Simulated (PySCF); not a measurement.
```xyz
4
charge 0, multiplicity 1
B     0.8039   -0.5152   -0.0919
H     0.5523   -0.6376   -1.2487
H     0.3846   -1.2371    0.7562
Cl    1.8399    0.7901    0.3850
```

What structure does this define?

It has 4 atoms: 1 boron, 1 chlorine and 2 hydrogen (BClH₂). The point group is C2v. All atoms lie on one plane. Coordination: 1 B trigonal planar.

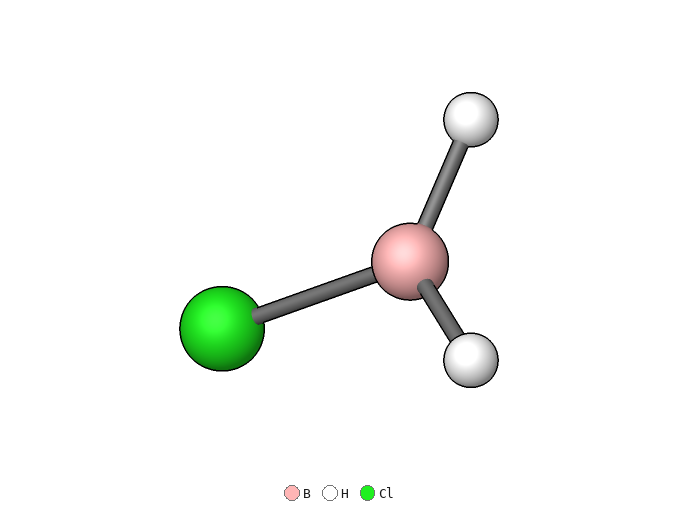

Source: calculation with PySCF.

The MP2/def2-QZVPP run behind this (4 atoms in its input) took 3.3 s of wall time on 4 threads of AMD EPYC. The host was shared with other jobs, which can slow a run.
